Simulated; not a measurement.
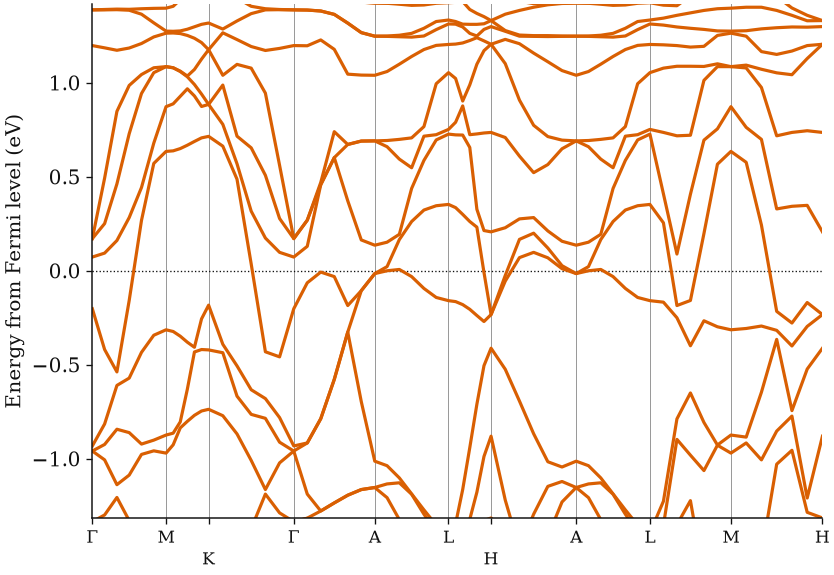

Band structure. Energies are counted from the Fermi level. The path runs straight from each named point to the next. The path has few k points, so lines between them are rough.

### What lattice type does the k path imply?

A hexagonal (primitive) lattice: the path Γ–M–K–Γ–A–L–H–A–L–M–H runs through the special points of its Brillouin zone.

The material is CeGa₃Ru₂, space group P6/mmm, 6 atoms in the cell; a = 5.33 Å, b = 5.33 Å, c = 4.20 Å, α = 90.00°, β = 90.00°, γ = 120.00°.

Method: DFT with r2SCAN, PAW plane waves, Ueff = 3.52 eV on Ce f, no spin polarisation, 5×5×6 k mesh, 500 eV cutoff, Fermi-Dirac smearing of 0.1 eV.

### Is there a gap at the Fermi level?

A metal: bands cross the Fermi level along this path.

The structure was built from a prototype or by substitution, so it need not be a known phase.

Timing: the run behind this (6 atoms in its input) took 4.1 min (wall time) on one thread (processor not recorded). The program was a development build.
